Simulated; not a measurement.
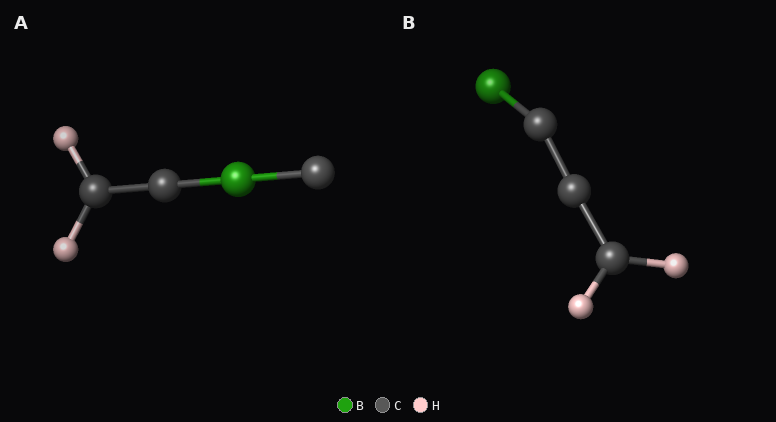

2 stationary structures of one formula. State: charge +1, singlet. Geometries: PBE0-D4/def2-TZVP. Electronic energies: PBE0-D4/def2-TZVPP, without zero-point energy. No frequency run is at hand to confirm each as a minimum.

> Which structure is the most stable?

B is lowest (Cs); A lies 1.576 eV above it.

Give E(B) − E(A) in eV at these levels too: PBE0-D4/def2-TZVP; RHF-CCSD(T) (frozen core)/def2-TZVPP; r2SCAN-D4/def2-TZVPP; ωB97M-V/def2-TZVPP; B3LYP-D4/def2-TZVPP; PBE0-D4/def2-TZVPP; PBE-D4/def2-TZVPP.

| level | E(B) − E(A) (eV) |
| --- | --- |
| PBE0-D4/def2-TZVP | −1.576 |
| RHF-CCSD(T) (frozen core)/def2-TZVPP | −1.775 |
| r2SCAN-D4/def2-TZVPP | −1.672 |
| ωB97M-V/def2-TZVPP | −1.378 |
| B3LYP-D4/def2-TZVPP | −1.452 |
| PBE0-D4/def2-TZVPP | −1.576 |
| PBE-D4/def2-TZVPP | −1.696 |

Timing: 14 timed runs behind this (inputs of 6 atoms) needed 1.7 to 43 s of wall time each (median 4.9 s), on 2 threads of Arm Neoverse V1. The hosts were shared, and the program was a development build.
